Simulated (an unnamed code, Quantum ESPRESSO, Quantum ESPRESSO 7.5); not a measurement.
# Thickness dependence of 1T-MgBr2

What does each added layer of 1T-MgBr2 bring in screening, and what does it do to the gap?

Program: Quantum ESPRESSO 7.5. Level of theory: plane-wave DFT, LDA, GBRV ultrasoft pseudopotentials (geometry by the unnamed code with PAW datasets; geometry under PBE and PBE-D3(BJ)). Results are calculated unless marked as measured.

## 1. Set-up

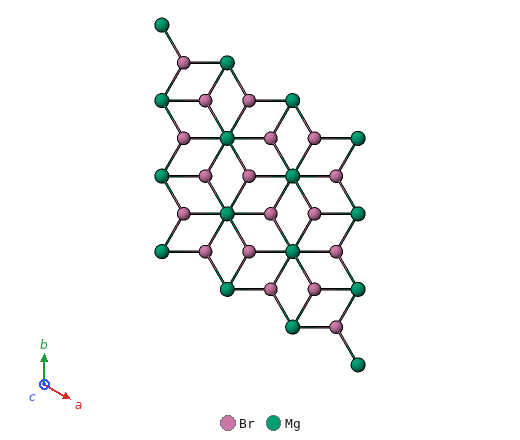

Start, viewed from above; bromine pink, magnesium teal. 3×3×1 cells are drawn. Some periodic images of atoms are drawn too.

The cell holds 3 atoms: 2 Br and 1 Mg. Its edges and angles: a = 3.880 Å, b = 3.880 Å, c = 19.476 Å, α = 90.0°, β = 90.0°, γ = 120.0°. It derives from MgBr2. Vacuum lies along c.

## 2. Relaxation with the unnamed code, 1 layer

The geometry comes first, from a plane-wave PAW code, so that the later runs on this slab share one structure.

input.yaml

```yaml
crystal:
  lattice:
    - [3.88, 0.0, 0.0]
    - [-1.94, 3.3601785667, 0.0]
    - [0.0, 0.0, 19.476212363]
  atoms:
    - { symbol: Br, position: [0.6666666667, 0.3333333333, 0.4364298274] }
    - { symbol: Mg, position: [0.0, 0.0, 0.5] }
    - { symbol: Br, position: [0.3333333333, 0.6666666667, 0.5635701726] }
kpoints:
  mp_grid: { grid: [6, 6, 1] }
hamiltonian:
  xc: pbe
scf:
  occupations: { method: fermi_dirac, width: 0.05 }
  convergence: { dr2_threshold: 1.0e-08 }
efield:
  axis: 3
  dipole_correction: true
  ramp_position: 0.97
  ramp_width: 0.04
relax:
  f_tol: 0.01
  cell: { fix: [c, alpha, beta] }
output:
  write_potential: true
  write_density: true
  volumetric_format: npy
```

The run is started by

```bash
> dft run input.yaml --threads 4 --pin off --max-ram 8192MiB --backend cpu --events-out ev --progress --plain --runs-dir out
```

Numbers of over 12 decimals in the logs are rounded to 6 here.

Log:

```text
Warning: relax.cell: scf.convergence.dr2_threshold = 1e-8 eV is looser than the 3e-10 eV advised for a relaxation that steers and ends on the stress (1e-10 eV for each atom of the cell: 3). What an SCF threshold leaves in a stress goes as its square root, and in the free energy as the threshold itself, and one threshold admits the most on a small cell: [figures from the program's tests cut] Set scf.convergence.dr2_threshold to 3e-10 eV or tighter. The threshold is an SCF's pass mark: one that does not reach it within its budget of iterations ends unconverged, or closes short of it on a stop that the run arms, and scf.convergence.dr2_threshold's page says what that costs each kind of run
Engine: dft, aarch64-unknown-linux-gnu
Pseudopotentials: kind: paw
Pseudopotential: Br, paw, valence charge 7, recommended cutoff 420 eV (normal), Br.paw
Pseudopotential: Mg, paw, valence charge 10, recommended cutoff 420 eV (normal), Mg.paw
Functional definition: PBE
  parameter kappa = 0.804
  parameter beta = 0.066725
  exchange = pbe_x(kappa = kappa, mu = beta*pi^2/3)
  correlation = pbe_c(beta = beta)
Crystal: 3 atoms, lattice volume = 253.921 Å³
Basis set: ecut = 420 eV, 4985 PW (Γ), exchange–correlation on 54×54×270 points (8 copies of the dense FFT grid, shifted against one another)
Bands: 16, of which v1, the nominal top of the filled ones, is band 12 counted from 1 (11 counted from 0)
Symmetry: 6 space group operations
k-points: 7 of 36 (time reversal used)
Non-local potential: Br, projectors of the file, l = 0: 2, l = 1: 2, l = 2: 2
Non-local potential: Mg, projectors of the file, l = 0: 3, l = 1: 2, l = 2: 1
PAW form: soft (Blöchl's): semilocal exchange-correlation on the pseudo side does not see the compensation charge
PAW one-centre angular grid: Br, 110 points (default); XC on 64 Gauss nodes
PAW one-centre angular grid: Mg, 110 points (default); XC on 64 Gauss nodes
Initial density: superposition of atomic densities (neutral atoms: chi_scale 0, normalization atom), corrected by the library's trained network
Initial wavefunctions: pseudopotential atomic-orbital guess
Functional: x = pbe(κ = 0.804, μ = 0.219515), c = pbe(β = 0.066725)
SCF iter   1: F=—  HF=-7494.210133 eV  |F-HF|=—  |Δ(HF+E_count)|=         —  Δρ=3.31e-4  dr2=3.51e-4  ethr=1.77e-3  p=-0.000 e·Å  D=-7.63e-6 V/Å  ΔV_dip=0.00 eV  dr2_dipole=1.15e-8  V_vac-E_F(+/−)=4.63/4.63 eV  ⟨swp⟩=11.4  Hψ=905  notcnv=0
efield: sawtooth ramp at fractional position 0.9700 (set: `efield.ramp_position`, or a place that a band, a saddle search or an elastic batch's reference lends), width 0.0400; the density the first Hamiltonian is built on has a dipole p = -0.000 e·Å; the dipole correction subtracts the counter field D = -7.63e-6 V/Å, which shifts the + side's vacuum level by +0.00 eV against the − side's; the planar-averaged density in the ramp window peaks in size at 1.7e-6 e/Å³
preconditioner: auto → none  [insulator: Δε(μ)=5.000 eV  Ē_g=11.991 eV  σ=0.050 eV  W_gap=1.00  n_scr=10 (ndim 8)  ℏωp=9.3 eV  f_vac=0.683  D(μ)=0.00/eV (n_scr^D=0)  ε∞_Penn≈1.6]
SCF iter   2: F=—  HF=-7494.211015 eV  |F-HF|=—  |Δ(HF+E_count)|=   8.82e-4  Δρ=2.40e-4  dr2=3.74e-4  ethr=1.46e-6  p=0.000 e·Å  D=5.65e-5 V/Å  ΔV_dip=-0.00 eV  dr2_dipole=4.08e-8  V_vac-E_F(+/−)=4.65/4.65 eV  ⟨swp⟩=3.6  Hψ=340  notcnv=0
SCF iter   3: F=—  HF=-7494.211031 eV  |F-HF|=—  |Δ(HF+E_count)|=   1.68e-5  Δρ=1.11e-4  dr2=2.19e-5  ethr=1.46e-6  p=-0.000 e·Å  D=-2.17e-5 V/Å  ΔV_dip=0.00 eV  dr2_dipole=4.04e-9  V_vac-E_F(+/−)=4.64/4.63 eV  ⟨swp⟩=2.0  Hψ=166  notcnv=0
SCF iter   4: F=—  HF=-7494.211171 eV  |F-HF|=—  |Δ(HF+E_count)|=   1.40e-4  Δρ=2.68e-5  dr2=2.64e-6  ethr=9.11e-8  p=0.000 e·Å  D=5.22e-5 V/Å  ΔV_dip=-0.00 eV  dr2_dipole=3.05e-8  V_vac-E_F(+/−)=4.63/4.63 eV  ⟨swp⟩=3.3  Hψ=268  notcnv=0
SCF iter   5: F=—  HF=-7494.211213 eV  |F-HF|=—  |Δ(HF+E_count)|=   4.12e-5  Δρ=9.82e-6  dr2=8.33e-7  ethr=1.10e-8  p=-0.000 e·Å  D=-1.01e-4 V/Å  ΔV_dip=0.00 eV  dr2_dipole=1.09e-7  V_vac-E_F(+/−)=4.63/4.63 eV  ⟨swp⟩=2.0  Hψ=154  notcnv=0
SCF iter   6: F=—  HF=-7494.211213 eV  |F-HF|=—  |Δ(HF+E_count)|=   7.65e-7  Δρ=5.59e-6  dr2=3.04e-7  ethr=3.47e-9  p=0.000 e·Å  D=5.82e-5 V/Å  ΔV_dip=-0.00 eV  dr2_dipole=3.78e-8  V_vac-E_F(+/−)=4.63/4.63 eV  ⟨swp⟩=2.1  Hψ=152  notcnv=0
SCF iter   7: F=—  HF=-7494.211213 eV  |F-HF|=—  |Δ(HF+E_count)|=   1.12e-7  Δρ=1.79e-6  dr2=2.39e-8  ethr=1.27e-9  p=0.000 e·Å  D=1.08e-7 V/Å  ΔV_dip=-0.00 eV  dr2_dipole=2.28e-13  V_vac-E_F(+/−)=4.63/4.63 eV  ⟨swp⟩=2.0  Hψ=146  notcnv=0
SCF iter   8: F=-7494.211213 eV  HF=-7494.211213 eV  |F-HF|=8.90e-10  |Δ(HF+E_count)|=   5.40e-9  Δρ=4.17e-7  dr2=1.30e-9  ethr=4.17e-11  p=0.000 e·Å  D=4.50e-8 V/Å  ΔV_dip=-0.00 eV  dr2_dipole=6.82e-12  V_vac-E_F(+/−)=4.63/4.63 eV  ⟨swp⟩=10.1  Hψ=765  notcnv=0
SCF 1 converged in 8 iterations: F = -7494.211213 eV  dr2 = 1.30e-9
  greatest PAW one-centre occupation: 1.000 electrons in one spin orbital (limit 2), on the Mg atom at site 1 (counted from 0), in its partial waves of l = 0
relax step   1: F+E_penalty+E_count = -7494.21121347 eV  Δ(F+E_penalty+E_count) = +0.000e0 eV  max|allowed force component| = 1.876e0 eV/Å  Δτ_max = 0.0000 Å  P = +2.382 GPa  Ω = 253.921 Å³  fix = [c, alpha, beta]  reactions: c +2.931 GPa  (8 SCF iters, accepted)
Crystal: 3 atoms, lattice volume = 255.788 Å³
Basis set: ecut = 420 eV, 5069 PW (Γ), exchange–correlation on 54×54×270 points (8 copies of the dense FFT grid, shifted against one another)
Initial density: handed on by an earlier stage of this run
Initial wavefunctions: those handed on with the density
iter 1 solved again at ethr=2.92e-4 eV; its pass at ethr=3.10e-3 eV (dr2=7.00e-2 eV) is discarded
SCF iter   1: F=—  HF=-7494.673810 eV  |F-HF|=—  |Δ(HF+E_count)|=         —  Δρ=3.38e-3  dr2=6.10e-2  ethr=2.92e-4  p=0.000 e·Å  D=5.04e-8 V/Å  ΔV_dip=-0.00 eV  dr2_dipole=4.98e-12  V_vac-E_F(+/−)=4.86/4.86 eV  ⟨swp⟩=1.3  Hψ=854  notcnv=0
efield: sawtooth ramp at fractional position 0.9700 (set: `efield.ramp_position`, or a place that a band, a saddle search or an elastic batch's reference lends), width 0.0400; the density the first Hamiltonian is built on has a dipole p = 0.000 e·Å; the dipole correction subtracts the counter field D = 5.04e-8 V/Å, which shifts the + side's vacuum level by -0.00 eV against the − side's; the planar-averaged density in the ramp window peaks in size at 5.3e-7 e/Å³
[...]
SCF iter   5: F=—  HF=-7494.685379 eV  |F-HF|=—  |Δ(HF+E_count)|=   2.73e-5  Δρ=8.99e-6  dr2=2.03e-7  ethr=4.09e-8  p=-0.000 e·Å  D=-3.29e-6 V/Å  ΔV_dip=0.00 eV  dr2_dipole=1.05e-10  V_vac-E_F(+/−)=5.00/5.00 eV  ⟨swp⟩=2.0  Hψ=162  notcnv=0
SCF iter   6: F=-7494.685379 eV  HF=-7494.685379 eV  |F-HF|=1.36e-10  |Δ(HF+E_count)|=   3.76e-8  Δρ=1.10e-6  dr2=3.19e-9  ethr=4.17e-11  p=0.000 e·Å  D=3.92e-6 V/Å  ΔV_dip=-0.00 eV  dr2_dipole=2.22e-10  V_vac-E_F(+/−)=5.00/5.00 eV  ⟨swp⟩=9.0  Hψ=856  notcnv=0
SCF 3 converged in 6 iterations: F = -7494.685379 eV  dr2 = 3.19e-9
relax step   3: F+E_penalty+E_count = -7494.68537898 eV  Δ(F+E_penalty+E_count) = -2.811e-2 eV  max|allowed force component| = 6.703e-2 eV/Å  Δτ_max = 0.0622 Å  P = +0.080 GPa  Ω = 254.327 Å³  energy of the carried Pulay correction = -8.695e-6 eV  fix = [c, alpha, beta]  reactions: c +0.126 GPa  (6 SCF iters, accepted)
[...]
relax step   4: F+E_penalty+E_count = -7494.68616244 eV  Δ(F+E_penalty+E_count) = -7.835e-4 eV  max|allowed force component| = 3.174e-3 eV/Å  Δτ_max = 0.0118 Å  P = +0.008 GPa  Ω = 254.099 Å³  energy of the carried Pulay correction = -3.807e-6 eV  fix = [c, alpha, beta]  reactions: c +0.006 GPa  (6 SCF iters, accepted)
Initial wavefunctions: pseudopotential atomic-orbital guess (no wavefunctions were taken with the density)
iter 1 solved again at ethr=5.01e-6 eV; its pass at ethr=3.10e-3 eV (dr2=1.20e-3 eV) is discarded
SCF iter   1: F=—  HF=-7494.686121 eV  |F-HF|=—  |Δ(HF+E_count)|=         —  Δρ=3.32e-6  dr2=1.06e-8  ethr=5.01e-6  p=-0.000 e·Å  D=-1.37e-5 V/Å  ΔV_dip=0.00 eV  dr2_dipole=1.83e-9  V_vac-E_F(+/−)=5.00/5.00 eV  ⟨swp⟩=3.3  Hψ=1162  notcnv=0
efield: sawtooth ramp at fractional position 0.9700 (set: `efield.ramp_position`, or a place that a band, a saddle search or an elastic batch's reference lends), width 0.0400; the density the first Hamiltonian is built on has a dipole p = -0.000 e·Å; the dipole correction subtracts the counter field D = -1.37e-5 V/Å, which shifts the + side's vacuum level by +0.00 eV against the − side's; the planar-averaged density in the ramp window peaks in size at 5.4e-7 e/Å³
eigensolver tolerance schedule: the retry pair's looser diagonalisation over-reported the residual by 113519.06 of it (diagonalisation noise at an unbounded share of the residual, at the tolerance the schedule requests for it); recorded, not acted on — ethr = c·dr2/N_el stays at c = 1.0e-1
preconditioner: auto → none  [insulator: Δε(μ)=4.770 eV  Ē_g=11.502 eV  σ=0.050 eV  W_gap=1.00  n_scr=10 (ndim 8)  ℏωp=9.3 eV  f_vac=0.659  D(μ)=0.00/eV (n_scr^D=0)  ε∞_Penn≈1.7]
SCF iter   2: F=—  HF=-7494.686160 eV  |F-HF|=—  |Δ(HF+E_count)|=   3.94e-5  Δρ=1.78e-6  dr2=8.33e-9  ethr=4.17e-11  p=0.000 e·Å  D=1.19e-5 V/Å  ΔV_dip=-0.00 eV  dr2_dipole=2.10e-9  V_vac-E_F(+/−)=5.00/5.00 eV  ⟨swp⟩=12.6  Hψ=1142  notcnv=0
iter 3 met the thresholds in force, and the SCF goes on: an eigenvalue changes by 17.01 meV, over its tolerance of 3.16 meV (output.eigenvalues, Limitations)
SCF iter   3: F=-7494.686165 eV  HF=-7494.686161 eV  |F-HF|=3.94e-6  |Δ(HF+E_count)|=   6.26e-7  Δρ=1.36e-6  dr2=6.14e-10  ethr=3.47e-11  p=-0.000 e·Å  D=-2.11e-6 V/Å  ΔV_dip=0.00 eV  dr2_dipole=5.65e-12  V_vac-E_F(+/−)=5.00/5.00 eV  ⟨swp⟩=7.1  Hψ=682  notcnv=0
iter 4 met the thresholds in force, and the SCF goes on: an eigenvalue changes by 14.41 meV, over its tolerance of 3.16 meV (output.eigenvalues, Limitations)
SCF iter   4: F=-7494.686165 eV  HF=-7494.686162 eV  |F-HF|=2.88e-6  |Δ(HF+E_count)|=   1.07e-6  Δρ=1.06e-6  dr2=3.12e-10  ethr=2.56e-12  p=-0.000 e·Å  D=-1.20e-6 V/Å  ΔV_dip=0.00 eV  dr2_dipole=8.99e-13  V_vac-E_F(+/−)=5.00/5.00 eV  ⟨swp⟩=6.7  Hψ=633  notcnv=0
Mixer restart at iter 4: flushing history
SCF iter   5: F=-7494.686165 eV  HF=-7494.686165 eV  |F-HF|=3.73e-11  |Δ(HF+E_count)|=   2.88e-6  Δρ=9.97e-8  dr2=5.93e-11  ethr=1.30e-12  p=-0.000 e·Å  D=-2.33e-6 V/Å  ΔV_dip=0.00 eV  dr2_dipole=6.38e-12  V_vac-E_F(+/−)=5.00/5.00 eV  ⟨swp⟩=8.6  Hψ=769  notcnv=0
SCF 5 converged in 5 iterations: F = -7494.686165 eV  dr2 = 5.93e-11
relax step   5: F+E_penalty+E_count = -7494.68616453 eV  Δ(F+E_penalty+E_count) = -2.089e-6 eV  max|allowed force component| = 3.130e-3 eV/Å  Δτ_max = 0.0000 Å  P = +0.008 GPa  Ω = 254.099 Å³  fix = [c, alpha, beta]  reactions: c +0.006 GPa  stress off target by 8.88e-3 GPa on what of the cell is left free  SCF on the basis re-selected at this cell (its energy is not comparable with the rows above)  (5 SCF iters)
basis re-selected at this cell: Δ(F+E_penalty+E_count) = -2.089e-6 eV, ΔP = -0.000 GPa vs the last step (what re-selecting the basis moved, of the pressure what is left beyond the Pulay correction that the steps carried, after the strain that the cell walked since its last selection, with what the two solves' SCF thresholds leave and, on support functions, any second-order correction that the steps lacked; it is no m [...]
SCF converged after 5 iterations
an eigenvalue changed by more than its tolerance at an iteration that met the thresholds in force, so the SCF went on 2 times, its first undamped step at iteration 4: the last check found none over its tolerance
Free energy (F): -7494.686165 eV
Harris-Foulkes:  -7494.686165 eV  (|F-HF|=3.73e-11)
Internal energy: -7494.686165 eV  (E = F + TS)
E sigma→0 (E₀):  -7494.686165 eV
Fermi energy:    -1.883940 eV
Dipole field:    D = 0.000001 V/Å  (p = 0.000001 e·Å, saw-weighted, corrected)
Work function:   Φ+ = 5.0018 eV   Φ− = 5.0018 eV
Levels:          The Fermi level and band energies are counted from a zero that moves with the ramp; work functions are not
--- Per-component energies (eV) ---
  E_band       = -565.047121
  E_kinetic    = 343.275703
  E_local      = -9882.276962  (includes V_loc(G=0)·N_el)
  E_nonlocal   = 235.972658
  E_hartree    = 4517.763411
  E_xc         = -558.438833
  E_vxc        = -245.102506  (∫ρ·V_xc dr)
  E_paw        = -4786.288778  (= ΣΔE_a)
  E_vpaw       = -52.443225  (= ΣTr[D̂ρ^β])
  E_aug_tail   = -0.000007  (compensation charges beyond the density's cutoff)
  E_efield     = 0.000000  (sawtooth field / dipole correction)
  E_vefield    = -0.000003  (∫n·V_field dr)
  E_ewald      = 2635.306643
  E_smearing   = -0.000000  (= −TS)
  E_closure    = -0.000000  (closes the sum)
  Σ components = -7494.686165   (vs F -7494.686165, Δ=0.00e0)
--- Forces (eV/Å), atoms counted from 1 ---
  atom   1  Br     0.00000000    -0.00000000    -0.00313015
  atom   2  Mg    -0.00000000     0.00000000     0.00002948
  atom   3  Br     0.00000000     0.00000000     0.00310016
  max |Σ_I F_I| component: 5.11e-7 eV/Å
--- Stress (GPa, compression-positive) ---
        0.008883       0.000000       0.000000
        0.000000       0.008883      -0.000000
        0.000000      -0.000000       0.005889
  P = ⅓ Tr σ = 0.0079 GPa (0.079 kbar)
--- Band table (eV; the first three rows and the last of 7) ---
  k-point 0: bands = [... 8 lower, -4.6143, -4.6143, -4.2992, -4.2992, 0.4705, 1.7225, 2.8505, 2.8897]
  k-point 1: bands = [... 8 lower, -4.9596, -4.8403, -4.5720, -4.3772, 1.3092, 2.4745, 3.0611, 3.1832]
  k-point 2: bands = [... 8 lower, -5.5209, -5.1963, -4.6495, -4.5753, 1.5254, 2.4879, 3.4080, 4.0024]
  k-point 6: bands = [... 8 lower, -6.5167, -5.9042, -4.8509, -4.8508, 2.0571, 3.8881, 3.8881, 5.1635]
--- Relaxed structure (4 steps of the walk, 4 accepted, 1 SCFs on fresh bases) ---
  F+E_penalty+E_count = -7494.68616453 eV   max|allowed force component| = 3.130e-3 eV/Å   (the final SCF, on the basis selected at the relaxed cell)
  cell:  # Å, volume = 254.0986 Å³
    - [3.881357, 0, 0]
    - [-1.940678, 3.361354, 0]
    - [0, 0, 19.476212363]
  atoms:
    - { symbol: Br, position: [0.666667, 0.333333, 0.422623] }
    - { symbol: Mg, position: [0, 0, 0.500000] }
    - { symbol: Br, position: [0.333333, 0.666667, 0.577377] }
```

Run time: 4 s. Hardware: 4 threads of Arm Neoverse V1, shared host; peak memory 0.45 GiB; 14 s of CPU time.

Step by step:

```tsv
step	energy less that of the first step (eV)	largest force component (eV/Å)	pressure (GPa)	volume (Å³)
1	0.0000	1.8762	2.38	253.92
2	-0.4461	0.4153	0.46	255.79
3	-0.4742	0.0670	0.08	254.33
4	-0.4749	0.0032	0.01	254.10
5*	-0.4750	0.0031	0.01	254.10
```

Relaxation steps marked * repeat the geometry before them on a plane-wave basis chosen anew for their cell, so energy and pressure can jump there.

Forces are held to the 6 operations that the run works with; a distortion that breaks them can't arise in this run.

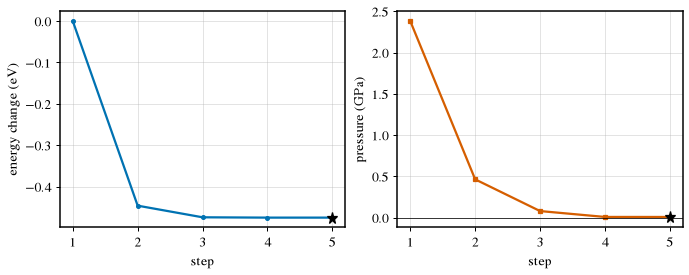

Energy and pressure along the relaxation. Stars mark steps on a basis chosen anew.

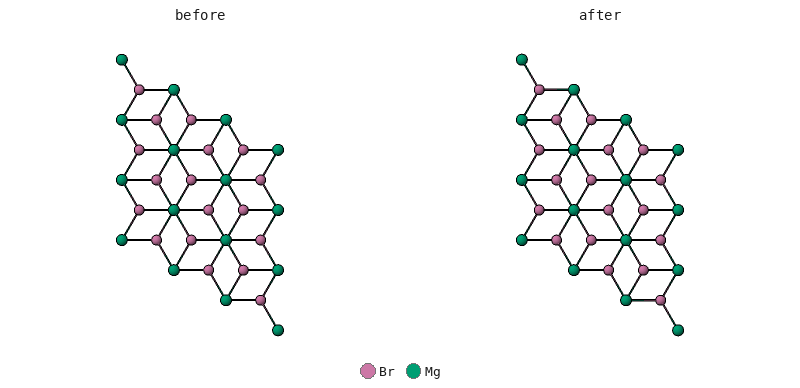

The structure before and after the relaxation, drawn at the same scale.

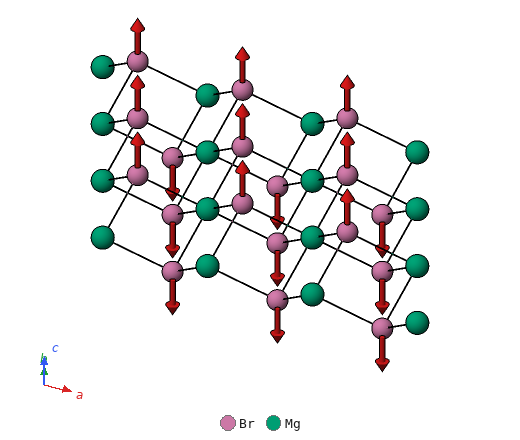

Displacements in the relaxation, exaggerated, measured against the changing cell; the longest in the cell stands for 0.27 Å. 3×3×1 cells are drawn. Some periodic images of atoms are drawn too.

```tsv
cell as run	before	after	change
a (Å)	3.880	3.881	+0.0 %
b (Å)	3.880	3.881	+0.0 %
```

The atoms that moved most (Å, along periodic axes as changes of fractional coordinates times the final cell, across vacuum about the mean position):

```tsv
atom	dx	dy	dz	length
Br3	0.000	0.000	0.269	0.269
Br1	0.000	0.000	-0.269	0.269
```

Final coordinates:

```cif
data_structure
_symmetry_space_group_name_H-M 'P 1'
_symmetry_Int_Tables_number 1
_cell_length_a 3.8814
_cell_length_b 3.8814
_cell_length_c 19.4762
_cell_angle_alpha 90.000
_cell_angle_beta 90.000
_cell_angle_gamma 120.000
_cell_volume 254.10
loop_
_atom_site_label
_atom_site_type_symbol
_atom_site_fract_x
_atom_site_fract_y
_atom_site_fract_z
_atom_site_occupancy
Br1 Br 0.66667 0.33333 0.42262 1
Mg2 Mg 0.00000 0.00000 0.50000 1
Br3 Br 0.33333 0.66667 0.57738 1
```

Numbers from this step:

| Property | Result |
| --- | --- |
| free energy | -7494.6862 eV |
| Fermi energy | -1.884 eV |
| gap by band count | 4.770 eV |
| symmetry operations | 6 |
| dipole along the normal | 9.63e-7 e·Å |
| vacuum level at the upper face over a Fermi level inside the gap | 5.002 eV |
| vacuum level at the lower face over a Fermi level inside the gap | 5.002 eV |

(Part 1 of 7 ends here.)

[Logs are printed without paths, hosts, clocks, repeated set-up lines and the standing remarks that a program may print on its own settings, such as how far it seeks lower states.]

[Hosts, paths, dates, database ids (printed as entryN), source tags and the programs' standing remarks are cut or masked in the printed files.]

[Maps of the electrostatic potential energy from the unnamed code leave out the sawtooth potential of an applied field or a dipole correction, so their vacuum need not be flat; planar profiles and work functions include it.]
